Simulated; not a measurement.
# Run report: NiF3, geometry relaxation (part 1 of 2)

The run: geometry relaxation of NiF3 (P6₃/mmc, 8 atoms in the cell). Method and program: DFT PBE, scalar-relativistic, plane waves, PAW, spin-polarised.

The structure was made by swapping elements on the sites of another compound; it need not be a known phase. It belongs to a series of runs on one base structure; here: Ni3Sn (D0_19) type (P6_3/mmc, No. 194). Figures and captions count atoms from 1; the log counts them from 0 in places.

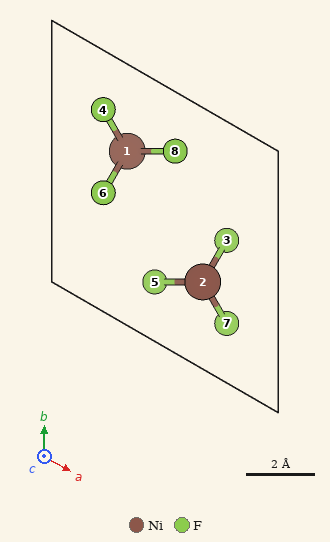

*The starting structure (ball-and-stick view of the cell of the calculation, along the c axis; atoms are numbered from 1 in the order of the input).*

Near neighbours in the crystal (not all of them lie inside the picture): Ni has 6 F at 1.96 Å; F has 2 Ni at 1.96 Å.

### Summary

| quantity | value |
| --- | --- |
| outcome | converged |
| space group (tolerance 0.01 Å) | P6₃/mmc (194) |
| electrons treated | 78 |
| free energy | −16523.4147 eV |
| Fermi energy | −0.600 eV |
| gap on the k-point mesh | none (metallic) |
| net moment of the cell | 6.00 μB |
| integrated absolute moment | 6.11 μB |
| pressure | 0.22 GPa |
| final volume | 139.23 Å³ |
| largest force (length of the vector) at the end | 0.008 eV/Å |
| final cell | a = 7.706 Å, b = 7.706 Å, c = 2.707 Å, α = 90.00°, β = 90.00°, γ = 120.00° |
| hardware | 1 thread of Arm Neoverse V1, 24 GiB of memory available, shared host |
| wall time | 34 s |
| peak memory | 0.47 GiB |

### Input file
```yaml
crystal:
  lattice:
    - [7.7061762115, 0.0, 0.0]
    - [-3.8530881057, 6.6737443652, 0.0]
    - [0.0, 0.0, 2.7072362088]
  atoms:
    - { symbol: Ni, position: [0.3333333333, 0.6666666667, 0.25], spin: 2.17 }
    - { symbol: Ni, position: [0.6666666667, 0.3333333333, 0.75], spin: 2.17 }
    - { symbol: F, position: [0.7726421429, 0.5452842859, 0.25], spin: 0.34 }
    - { symbol: F, position: [0.2273578571, 0.7726421429, 0.75], spin: 0.34 }
    - { symbol: F, position: [0.4547157141, 0.2273578571, 0.25], spin: 0.34 }
    - { symbol: F, position: [0.2273578571, 0.4547157141, 0.75], spin: 0.34 }
    - { symbol: F, position: [0.7726421429, 0.2273578571, 0.25], spin: 0.34 }
    - { symbol: F, position: [0.5452842859, 0.7726421429, 0.75], spin: 0.34 }
basis:
  ecutwfc: 420
kpoints:
  mp_grid: { grid: [3, 3, 6] }
hamiltonian:
  xc: pbe
scf:
  occupations: { method: gaussian, width: 0.1 }
  lower_state_search: "off"
output:
  forces: true
  stress: true
  eigenvalues: true
  populations: true
magnetization:
  spin_polarized: true
relax:
  adjacent_minimum: "off"
  f_tol: 0.04
  max_steps: 70
  cell: { stress_tol: 0.4 }
```

Command:
```bash
dft run input.yaml --threads 1 --pin off --max-ram 2560MiB --backend cpu --events-out ev --progress --plain --runs-dir out
```

### Log
```
Engine: dft, aarch64-unknown-linux-gnu
Pseudopotentials: kind: paw
Pseudopotential: Ni, paw, valence charge 18, recommended cutoff 420 eV (normal), Ni.paw
Pseudopotential: F, paw, valence charge 7, recommended cutoff 420 eV (normal), F.paw
Functional definition: PBE
  parameter kappa = 0.804
  parameter beta = 0.06672455060314922
  exchange = pbe_x(kappa = kappa, mu = beta*pi^2/3)
  correlation = pbe_c(beta = beta)
Crystal: 8 atoms, lattice volume = 139.231 Å³
Basis set: ecut = 420 eV, 2751 PW (Γ), exchange–correlation on 108×108×40 points (8 copies of the dense FFT grid, shifted against one another)
Bands: 51, of which v1, the nominal top of the filled ones, is band 39 counted from 1 (38 counted from 0)
Symmetry: 24 space group operations
Space group: P63/mmc (ITA 194), of the structure as read, at distance tolerance 5.2e-5 Å
Magnetic group: BNS 194.263 (UNI 1493), of the structure as read, at distance tolerance 5.2e-5 Å
k-points: 12 of 54
Non-local potential: Ni, projectors of the file, l = 0: 3, l = 1: 2, l = 2: 3, l = 3: 1
Non-local potential: F, projectors of the file, l = 0: 2, l = 1: 2, l = 2: 1
PAW form: soft (Blöchl's): semilocal exchange-correlation on the pseudo side does not see the compensation charge
PAW one-centre angular grid: Ni, 590 points (default); XC on 64 Gauss nodes
PAW one-centre angular grid: F, 110 points (default); XC on 64 Gauss nodes
Initial density: superposition of atomic densities (chi_scale 0.1, normalization cell, long waves kept (reshape's long-wave potential 0.88 eV rms))
Starting moments: Σ|m| = 6.38 μB on 8 of 8 sites
Initial wavefunctions: pseudopotential atomic-orbital guess
Functional: x = pbe(κ = 0.804, μ = 0.2195149727645171), c = pbe(β = 0.06672455060314922)
SCF iter   1: F=—  HF=-16567.543257 eV  |F-HF|=—  |Δ(HF+E_count)|=         —  Δρ=3.47e-1 (↑9.54e-2 ↓3.47e-1)  dr2=2.33e2  dr2_m=2.07e1  M=5.615 μB ∫|m|=5.674 μB  β_m=0.30  ethr=3.10e-3  ⟨swp⟩=7.9  Hψ=5535  notcnv=0  defer=7
preconditioner: auto → none  [metal: Δε(μ)=0.016 eV  Ē_g=16.946 eV  σ=0.100 eV  W_gap=0.09  n_scr=20 (ndim 8)  ℏωp=24.8 eV  f_vac=0.383  D(μ)=8.22/eV (n_scr^D=80)  sad-step TF]
SCF iter   2: F=—  HF=-16525.189296 eV  |F-HF|=—  |Δ(HF+E_count)|=    4.24e1  Δρ=5.75e-2 (↑3.09e-2 ↓5.75e-2)  dr2=4.76e0  dr2_m=7.13e-1  M=5.416 μB ∫|m|=5.481 μB  β_m=0.30  ethr=3.10e-3  ⟨swp⟩=4.3  Hψ=3622  notcnv=0  defer=61
SCF iter   3: F=—  HF=-16522.752392 eV  |F-HF|=—  |Δ(HF+E_count)|=    2.44e0  Δρ=5.32e-2 (↑2.57e-2 ↓5.32e-2)  dr2=1.19e0  dr2_m=1.43e0  M=5.960 μB ∫|m|=6.028 μB  β_m=0.30  ethr=3.10e-3  ⟨swp⟩=3.0  Hψ=2588  notcnv=0  defer=97
SCF iter   4: F=—  HF=-16522.725269 eV  |F-HF|=—  |Δ(HF+E_count)|=   2.71e-2  Δρ=3.36e-2 (↑2.63e-2 ↓3.36e-2)  dr2=5.78e-2  dr2_m=1.09e0  M=5.999 μB ∫|m|=6.078 μB  β_m=0.30  ethr=1.53e-3  ⟨swp⟩=3.1  Hψ=2438  notcnv=0  defer=102
SCF iter   5: F=—  HF=-16523.106892 eV  |F-HF|=—  |Δ(HF+E_count)|=   3.82e-1  Δρ=3.74e-2 (↑1.81e-2 ↓3.74e-2)  dr2=3.68e-1  dr2_m=9.73e-1  M=6.000 μB ∫|m|=6.091 μB  β_m=0.30  ethr=7.41e-5  ⟨swp⟩=2.2  Hψ=2064  notcnv=0  defer=102
SCF iter   6: F=—  HF=-16523.307472 eV  |F-HF|=—  |Δ(HF+E_count)|=   2.01e-1  Δρ=1.61e-2 (↑1.61e-2 ↓1.21e-2)  dr2=8.10e-2  dr2_m=2.34e-1  M=6.000 μB ∫|m|=6.093 μB  β_m=0.30  ethr=7.41e-5  ⟨swp⟩=2.4  Hψ=2312  notcnv=0  defer=98
SCF iter   7: F=—  HF=-16523.365865 eV  |F-HF|=—  |Δ(HF+E_count)|=   5.84e-2  Δρ=1.85e-2 (↑1.24e-2 ↓1.85e-2)  dr2=5.06e-2  dr2_m=3.04e-1  M=6.000 μB ∫|m|=6.101 μB  β_m=0.30  ethr=7.41e-5  ⟨swp⟩=2.2  Hψ=1640  notcnv=0  defer=99
SCF iter   8: F=—  HF=-16523.388196 eV  |F-HF|=—  |Δ(HF+E_count)|=   2.23e-2  Δρ=1.13e-2 (↑9.07e-3 ↓1.13e-2)  dr2=7.38e-3  dr2_m=1.33e-1  M=6.000 μB ∫|m|=6.104 μB  β_m=0.30  ethr=6.49e-5  ⟨swp⟩=1.0  Hψ=1254  notcnv=0  defer=99
SCF iter   9: F=—  HF=-16523.400392 eV  |F-HF|=—  |Δ(HF+E_count)|=   1.22e-2  Δρ=6.96e-3 (↑6.96e-3 ↓6.23e-3)  dr2=8.08e-4  dr2_m=5.53e-2  M=6.000 μB ∫|m|=6.105 μB  β_m=0.30  ethr=9.46e-6  ⟨swp⟩=1.8  Hψ=1512  notcnv=0  defer=99
Mixer restart at iter 9: flushing history
spin-set hold released at iteration 9 (site moments contracting): the magnetisation degrees of freedom join the quasi-Newton model from the next iteration; the mixer history was flushed
SCF iter  10: F=—  HF=-16523.407360 eV  |F-HF|=—  |Δ(HF+E_count)|=   6.97e-3  Δρ=6.76e-3 (↑4.82e-3 ↓6.76e-3)  dr2=5.21e-3  dr2_m=4.27e-2  M=6.000 μB ∫|m|=6.108 μB  β_m=0.65  ethr=1.04e-6  ⟨swp⟩=2.3  Hψ=1861  notcnv=0  defer=99
SCF iter  11: F=—  HF=-16523.436930 eV  |F-HF|=—  |Δ(HF+E_count)|=   2.96e-2  Δρ=1.05e-2 (↑3.74e-3 ↓1.05e-2)  dr2=2.27e-1  dr2_m=1.55e-2  M=6.000 μB ∫|m|=6.109 μB  β_m=0.22  ethr=1.04e-6  ⟨swp⟩=3.0  Hψ=2790  notcnv=0  defer=99  recentre
SCF iter  12: F=—  HF=-16523.412421 eV  |F-HF|=—  |Δ(HF+E_count)|=   2.45e-2  Δρ=2.89e-3 (↑2.89e-3 ↓2.20e-3)  dr2=6.80e-4  dr2_m=8.17e-3  M=6.000 μB ∫|m|=6.110 μB  β_m=0.51  ethr=1.04e-6  ⟨swp⟩=3.0  Hψ=2629  notcnv=0  defer=99
SCF iter  13: F=—  HF=-16523.414603 eV  |F-HF|=—  |Δ(HF+E_count)|=   2.18e-3  Δρ=6.45e-5 (↑6.45e-5 ↓6.03e-5)  dr2=3.86e-6  dr2_m=3.20e-6  M=6.000 μB ∫|m|=6.113 μB  β_m=0.70  ethr=8.71e-7  ⟨swp⟩=2.0  Hψ=2003  notcnv=0  defer=99
SCF iter  14: F=—  HF=-16523.414681 eV  |F-HF|=—  |Δ(HF+E_count)|=   7.88e-5  Δρ=2.42e-5 (↑1.77e-5 ↓2.42e-5)  dr2=4.60e-7  dr2_m=3.84e-7  M=6.000 μB ∫|m|=6.113 μB  β_m=0.85  ethr=4.95e-9  ⟨swp⟩=2.0  Hψ=2070  notcnv=0  defer=99
SCF iter  15: F=—  HF=-16523.414682 eV  |F-HF|=—  |Δ(HF+E_count)|=   2.93e-7  Δρ=1.05e-5 (↑1.00e-5 ↓1.05e-5)  dr2=2.73e-7  dr2_m=9.20e-9  M=6.000 μB ∫|m|=6.113 μB  β_m=0.67  ethr=1.28e-10  ⟨swp⟩=12.2  Hψ=6210  notcnv=0
SCF iter  16: F=-16523.414682 eV  HF=-16523.414682 eV  |F-HF|=1.07e-9  |Δ(HF+E_count)|=   1.08e-7  Δρ=1.91e-6 (↑1.91e-6 ↓1.49e-6)  dr2=2.93e-9  dr2_m=2.40e-9  M=6.000 μB ∫|m|=6.113 μB  ethr=1.28e-10  ⟨swp⟩=2.2  Hψ=4218  notcnv=0
SCF 1 converged in 16 iterations: F = -16523.414682 eV  dr2 = 2.93e-9
  greatest PAW one-centre occupation: 1.001 electrons in one spin orbital (limit 2), on the Ni atom at site 1 (counted from 0), in its partial waves of l = 1
relax step   1: F+E_penalty+E_count = -16523.41468151 eV  Δ(F+E_penalty+E_count) = +0.000e0 eV  max|allowed force component| = 8.099e-3 eV/Å  Δτ_max = 0.0000 Å  P = +0.224 GPa  Ω = 139.231 Å³  (16 SCF iters, dr2 threshold 1.00e-7 eV, accepted)
Initial density: handed on by an earlier stage of this run
Starting moments: Σ|m| = 6.38 μB on 8 of 8 sites; this step starts from the density that it was given
Initial wavefunctions: pseudopotential atomic-orbital guess (no wavefunctions were taken with the density)
iter 1 solved again at ethr=2.89e-7 eV; its pass at ethr=3.10e-3 eV (dr2=2.25e-4 eV) is discarded
SCF iter   1: F=—  HF=-16523.414677 eV  |F-HF|=—  |Δ(HF+E_count)|=         —  Δρ=1.80e-6 (↑1.80e-6 ↓1.51e-6)  dr2=3.01e-9  dr2_m=2.17e-9  M=6.000 μB ∫|m|=6.113 μB  β_m=0.30  ethr=2.89e-7  ⟨swp⟩=3.0  Hψ=8119  notcnv=0
eigensolver tolerance schedule: the retry pair's looser diagonalisation over-reported the residual by 74740.38 of it (diagonalisation noise at an unbounded share of the residual, at the tolerance the schedule requests for it); recorded, not acted on — ethr = c·dr2/N_el stays at c = 1.0e-1
preconditioner: auto → none  [metal: Δε(μ)=0.005 eV  Ē_g=15.189 eV  σ=0.100 eV  W_gap=0.03  n_scr=20 (ndim 8)  ℏωp=24.8 eV  f_vac=0.427  D(μ)=13.44/eV (n_scr^D=182)]
SCF iter   2: F=—  HF=-16523.414682 eV  |F-HF|=—  |Δ(HF+E_count)|=   4.66e-6  Δρ=1.64e-6 (↑1.10e-6 ↓1.64e-6)  dr2=6.23e-10  dr2_m=2.06e-9  M=6.000 μB ∫|m|=6.113 μB  β_m=0.50  ethr=3.86e-12  ⟨swp⟩=9.2  Hψ=5784  notcnv=0
SCF iter   3: F=-16523.414682 eV  HF=-16523.414682 eV  |F-HF|=3.44e-9  |Δ(HF+E_count)|=  9.28e-10  Δρ=1.21e-6 (↑8.41e-7 ↓1.21e-6)  dr2=3.80e-9  dr2_m=3.79e-10  M=6.000 μB ∫|m|=6.113 μB  ethr=1.00e-12  ⟨swp⟩=1.9  Hψ=3634  notcnv=0
SCF 2 converged in 3 iterations: F = -16523.414682 eV  dr2 = 3.80e-9
relax step   2: F+E_penalty+E_count = -16523.41468151 eV  Δ(F+E_penalty+E_count) = +1.568e-9 eV  max|allowed force component| = 8.094e-3 eV/Å  Δτ_max = 0.0000 Å  P = +0.224 GPa  Ω = 139.231 Å³  stress off target by 3.35e-1 GPa  SCF on the basis re-selected at this cell (its energy is not comparable with the rows above)  (3 SCF iters)
```

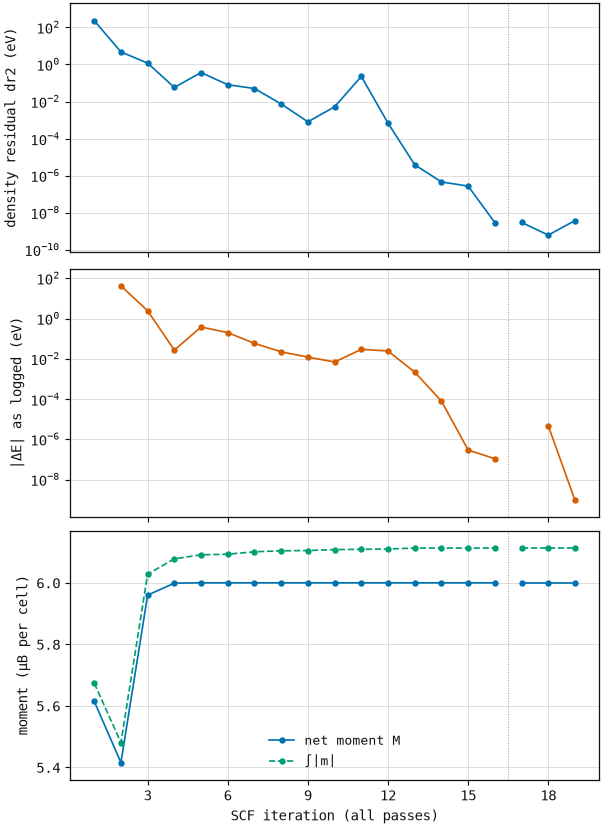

*Convergence of the self-consistent field: density residual dr2, size of the energy change and magnetic moment against the SCF iteration. The dotted lines part the SCF passes of the relaxation: geometry steps, rejected trials and re-solves on a re-selected basis.*

The passes take 16 and 3 iterations. The net moment goes from 5.6 to 6.0 μB per cell.
